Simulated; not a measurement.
Run report: C₂H₅ClSi, geometry relaxation

The run: geometry relaxation of C₂H₅ClSi. Method and program: RKS PBE0-D4/def2-SVPD.

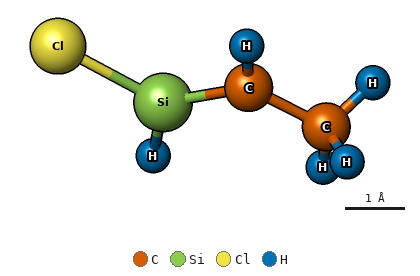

The input geometry (ball-and-stick view, seen at a tilt). Bond lengths as drawn: Cl–Si 2.08 Å, C–C 1.51 Å, C–H 1.10 to 1.11 Å, C–Si 1.72 Å and H–Si 1.49 Å.

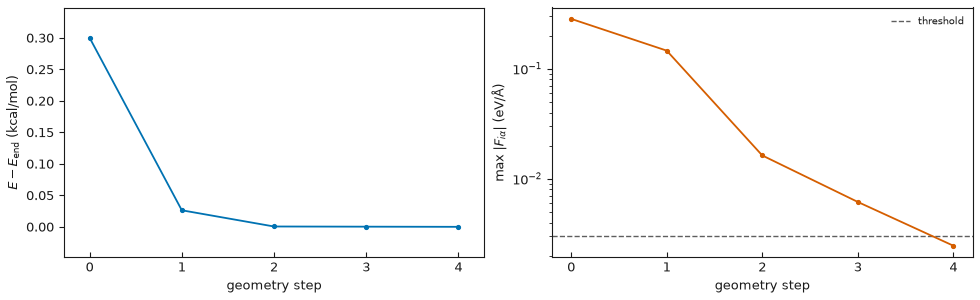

Progress of the relaxation, step by step (the first geometry is step 0 here and step 1 in the log).

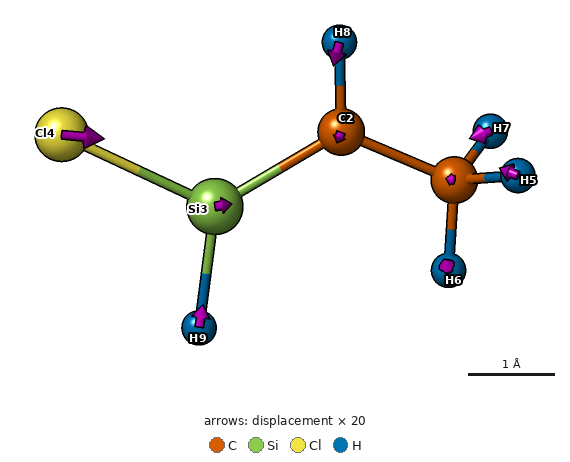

The starting structure with the displacements as pink arrows, magnified 20 times (ball-and-stick view, seen at a tilt). The two geometries are laid on each other by the best rigid fit. The energy falls by 0.30 kcal/mol in 4 geometry steps. The largest force component goes from 0.28 to 0.0025 eV/Å. The largest move after the best rigid fit is that of Cl4, 0.026 Å. Largest moves by element: Cl 0.026 Å, H 0.015 Å, Si 0.011 Å, C 0.007 Å. Distances before and after: Si3–Cl4 2.075 → 2.060 Å, C2–Si3 1.721 → 1.706 Å, Si3–H9 1.490 → 1.478 Å, C1–H5 1.111 → 1.102 Å. (Atoms are counted from 1 in the order of the input.)

These pictures come from the run below.

## Input file
```yaml
crystal:
  periodic: [false, false, false]
  atoms:
    - { symbol: C, position_ang: [-0.358361, 1.309771, -0.037854] }
    - { symbol: C, position_ang: [-0.328952, -0.116871, 0.441144] }
    - { symbol: Si, position_ang: [0.619919, -1.37142, -0.258226] }
    - { symbol: Cl, position_ang: [0.612452, -3.320681, 0.454115] }
    - { symbol: H, position_ang: [-0.037987, 2.010104, 0.762571] }
    - { symbol: H, position_ang: [0.301505, 1.482177, -0.910137] }
    - { symbol: H, position_ang: [-1.384666, 1.61379, -0.334422] }
    - { symbol: H, position_ang: [-0.963395, -0.3747, 1.304832] }
    - { symbol: H, position_ang: [1.539476, -1.232169, -1.422023] }
basis:
  gaussian: { orbitals: def2-SVPD }
hamiltonian:
  xc: pbe0
  dispersion: d4
output:
  forces: true
relax:
  f_tol: 0.003
  max_steps: 120
```

Command:
```bash
dft run input.yaml --threads 1 --pin off --max-ram 2560MiB --backend cpu --events-out ev --progress --plain --runs-dir out
```

## The program's output
```
The last accepted step is kept in [file] (removed where the run ends without a failure and the disk answers)
Engine: dft, aarch64-unknown-linux-gnu
Functional definition: PBE0
  parameter a = 0.25
  parameter kappa = 0.804
  parameter beta = 0.06672455060314922
  exchange = (1 - a)*pbe_x(kappa = kappa, mu = beta*pi^2/3) + a*exact_x
  correlation = pbe_c(beta = beta)
1370 factors; integrals over basis functions are off by at most 2.9e-4 eV
mean field evaluation 1: about -22529.2213 eV, gradient 5.6e1 eV
mean field evaluation 2: about -22505.8208 eV, gradient 9.8e1 eV
mean field evaluation 4: about -22537.7357 eV, gradient 7.1e0 eV
mean field evaluation 8: about -22537.8705 eV, gradient 1.6e-1 eV
mean field evaluation 16: about -22537.8706 eV, gradient 1.3e-5 eV
mean field -22537.87057689 eV, -828.2514669833 hartree, gradient 1.3e-5 eV, S^2 0.000000; 0 other end points of the search recorded, 0 dependent functions left out
the calculation of the forces begins
reference -22537.87061329 eV, -828.2514683211 hartree; 24, 24 occupied and 107, 107 virtual orbitals, 1370 factors
relax step   1: F+E_penalty+E_count = -22538.03537845 eV  Δ(F+E_penalty+E_count) = +0.000e0 eV  max|allowed force component| = 2.841e-1 eV/Å  Δτ_max = 0.0000 Å  (27 SCF iters, accepted)
these checks for a lower state are left out or cut short: starts, cluster_reference, orbital_swaps, neighbouring_geometries, increment
1370 factors; integrals over basis functions are off by at most 2.9e-4 eV
mean field -22537.88179500 eV, -828.2518792414 hartree, gradient 6.3e-5 eV, S^2 0.000000; 0 other end points of the search recorded, 0 dependent functions left out
the calculation of the forces begins
reference -22537.88183131 eV, -828.2518805755 hartree; 24, 24 occupied and 107, 107 virtual orbitals, 1370 factors
relax step   2: F+E_penalty+E_count = -22538.04725519 eV  Δ(F+E_penalty+E_count) = -1.188e-2 eV  max|allowed force component| = 1.461e-1 eV/Å  Δτ_max = 0.0233 Å  (26 SCF iters, accepted)
these checks for a lower state are left out or cut short: starts, cluster_reference, orbital_swaps, neighbouring_geometries, increment
1370 factors; integrals over basis functions are off by at most 2.8e-4 eV
mean field -22537.88274394 eV, -828.2519141143 hartree, gradient 6.1e-5 eV, S^2 0.000000; 0 other end points of the search recorded, 0 dependent functions left out
the calculation of the forces begins
reference -22537.88278020 eV, -828.2519154469 hartree; 24, 24 occupied and 107, 107 virtual orbitals, 1370 factors
relax step   3: F+E_penalty+E_count = -22538.04837185 eV  Δ(F+E_penalty+E_count) = -1.117e-3 eV  max|allowed force component| = 1.628e-2 eV/Å  Δτ_max = 0.0059 Å  (26 SCF iters, accepted)
these checks for a lower state are left out or cut short: starts, cluster_reference, orbital_swaps, neighbouring_geometries, increment
1370 factors; integrals over basis functions are off by at most 2.8e-4 eV
mean field -22537.88276621 eV, -828.2519149325 hartree, gradient 6.7e-5 eV, S^2 0.000000; 0 other end points of the search recorded, 0 dependent functions left out
the calculation of the forces begins
reference -22537.88280247 eV, -828.2519162652 hartree; 24, 24 occupied and 107, 107 virtual orbitals, 1370 factors
relax step   4: F+E_penalty+E_count = -22538.04838397 eV  Δ(F+E_penalty+E_count) = -1.213e-5 eV  max|allowed force component| = 6.151e-3 eV/Å  Δτ_max = 0.0017 Å  (20 SCF iters, accepted)
these checks for a lower state are left out or cut short: starts, cluster_reference, orbital_swaps, neighbouring_geometries, increment
1370 factors; integrals over basis functions are off by at most 2.8e-4 eV
mean field evaluation 32: about -22537.8827 eV, gradient 3.0e-1 eV
mean field -22537.88279478 eV, -828.2519159824 hartree, gradient 7.9e-6 eV, S^2 0.000000; 0 other end points of the search recorded, 0 dependent functions left out
the calculation of the forces begins
reference -22537.88283104 eV, -828.2519173151 hartree; 24, 24 occupied and 107, 107 virtual orbitals, 1370 factors
relax step   5: F+E_penalty+E_count = -22538.04839467 eV  Δ(F+E_penalty+E_count) = -1.070e-5 eV  max|allowed force component| = 2.460e-3 eV/Å  Δτ_max = 0.0029 Å  (23 SCF iters, accepted)
1370 factors; integrals over basis functions are off by at most 2.8e-4 eV
mean field -22537.88279478 eV, -828.2519159824 hartree, gradient 7.9e-6 eV, S^2 0.000000; 1 other end points of the search recorded, 0 dependent functions left out
the calculation of the forces begins
reference -22537.88283104 eV, -828.2519173151 hartree; 24, 24 occupied and 107, 107 virtual orbitals, 1370 factors
Total energy: -22538.04843094 eV, -828.2580029989 hartree
Atom 0 at    -0.357206     1.304260    -0.036776 Å, force    -0.000577    -0.001796     0.001316 eV/Å
Atom 1 at    -0.323405    -0.117848     0.436217 Å, force     0.000826     0.000781    -0.001373 eV/Å
Atom 2 at     0.615769    -1.361461    -0.257252 Å, force     0.002384    -0.001265    -0.002460 eV/Å
Atom 3 at     0.607126    -3.294896     0.452278 Å, force    -0.001224     0.000283     0.001399 eV/Å
Atom 4 at    -0.042389     1.998028     0.760013 Å, force    -0.000335    -0.000376    -0.000151 eV/Å
Atom 5 at     0.300598     1.477746    -0.900813 Å, force    -0.000130     0.000661     0.000050 eV/Å
Atom 6 at    -1.375914     1.602198    -0.334695 Å, force     0.000345    -0.000185     0.000241 eV/Å
Atom 7 at    -0.952315    -0.375074     1.294629 Å, force    -0.000936     0.001102     0.000904 eV/Å
Atom 8 at     1.527726    -1.232952    -1.413601 Å, force    -0.000354     0.000795     0.000075 eV/Å
Dipole moment:     0.041309     0.216001    -0.128363 e Å
```

## Trajectory as extended XYZ (Å, eV, eV/Å), 5 frames, from step=1 to step=5
```
9
Properties=species:S:1:pos:R:3:forces:R:3 step=1 energy=-22538.03538
C    -0.3584    1.3098   -0.0379   -0.0283   0.0899   0.0030
C    -0.3290   -0.1169    0.4411    0.1379  -0.2456  -0.0777
Si    0.6199   -1.3714   -0.2582   -0.1587   0.1628   0.1355
Cl    0.6125   -3.3207    0.4541    0.0002   0.2841  -0.1024
H    -0.0380    2.0101    0.7626   -0.0700  -0.1768  -0.1901
H     0.3015    1.4822   -0.9101   -0.1461  -0.0529   0.1998
H    -1.3847    1.6138   -0.3344    0.2467  -0.0843   0.0658
H    -0.9634   -0.3747    1.3048    0.1494   0.0622  -0.2044
H     1.5395   -1.2322   -1.4220   -0.1312  -0.0393   0.1705
9
Properties=species:S:1:pos:R:3:forces:R:3 step=2 energy=-22538.04726
C    -0.3573    1.3047   -0.0369   -0.0160   0.0305   0.0089
C    -0.3271   -0.1175    0.4400    0.0948  -0.1242  -0.0730
Si    0.6173   -1.3636   -0.2579   -0.0956   0.1461   0.0641
Cl    0.6094   -3.2979    0.4502    0.0007   0.0063  -0.0031
H    -0.0387    2.0010    0.7593   -0.0212  -0.0459  -0.0538
H     0.3007    1.4743   -0.9040   -0.0384  -0.0095   0.0517
H    -1.3778    1.6055   -0.3344    0.0687  -0.0194   0.0182
H    -0.9581   -0.3751    1.2989    0.0377   0.0173  -0.0499
H     1.5315   -1.2316   -1.4151   -0.0307  -0.0011   0.0369
9
Properties=species:S:1:pos:R:3:forces:R:3 step=3 energy=-22538.04837
C    -0.3568    1.3032   -0.0371   -0.0052   0.0015   0.0048
C    -0.3253   -0.1184    0.4373    0.0163  -0.0082  -0.0105
Si    0.6154   -1.3610   -0.2566   -0.0075   0.0066   0.0065
Cl    0.6080   -3.2951    0.4510    0.0002  -0.0008   0.0002
H    -0.0401    1.9975    0.7583    0.0008   0.0007   0.0028
H     0.3005    1.4745   -0.9019    0.0024   0.0011  -0.0030
H    -1.3751    1.6029   -0.3345   -0.0031  -0.0001  -0.0014
H    -0.9539   -0.3750    1.2958   -0.0060   0.0017   0.0038
H     1.5273   -1.2287   -1.4123    0.0022  -0.0026  -0.0033
9
Properties=species:S:1:pos:R:3:forces:R:3 step=4 energy=-22538.04838
C    -0.3568    1.3036   -0.0369   -0.0013   0.0018   0.0021
C    -0.3239   -0.1180    0.4375   -0.0005  -0.0021  -0.0062
Si    0.6155   -1.3612   -0.2567    0.0002  -0.0001  -0.0001
Cl    0.6079   -3.2951    0.4513   -0.0007  -0.0002   0.0009
H    -0.0409    1.9980    0.7589    0.0000   0.0001   0.0009
H     0.3006    1.4756   -0.9015    0.0006   0.0007  -0.0001
H    -1.3753    1.6021   -0.3346   -0.0007  -0.0005  -0.0001
H    -0.9542   -0.3748    1.2950    0.0012   0.0012   0.0027
H     1.5270   -1.2302   -1.4130    0.0012  -0.0009  -0.0002
9
Properties=species:S:1:pos:R:3:forces:R:3 step=5 energy=-22538.04840
C    -0.3572    1.3043   -0.0368   -0.0006  -0.0018   0.0013
C    -0.3234   -0.1178    0.4362    0.0008   0.0008  -0.0014
Si    0.6158   -1.3615   -0.2573    0.0024  -0.0013  -0.0025
Cl    0.6071   -3.2949    0.4523   -0.0012   0.0003   0.0014
H    -0.0424    1.9980    0.7600   -0.0003  -0.0004  -0.0002
H     0.3006    1.4777   -0.9008   -0.0001   0.0007   0.0001
H    -1.3759    1.6022   -0.3347    0.0003  -0.0002   0.0002
H    -0.9523   -0.3751    1.2946   -0.0009   0.0011   0.0009
H     1.5277   -1.2330   -1.4136   -0.0004   0.0008   0.0001
```

## Key numbers

| quantity | value |
| --- | --- |
| outcome | converged |
| total energy | −22538.0484 eV |
| mean-field energy | −22537.8828 eV |
| largest force (length of the vector) at the end | 0.004 eV/Å |
| hardware | 1 thread of Arm Neoverse N1, 98 GiB of memory available, shared host |
| wall time | 67 s |
| peak memory | 0.3 GiB |
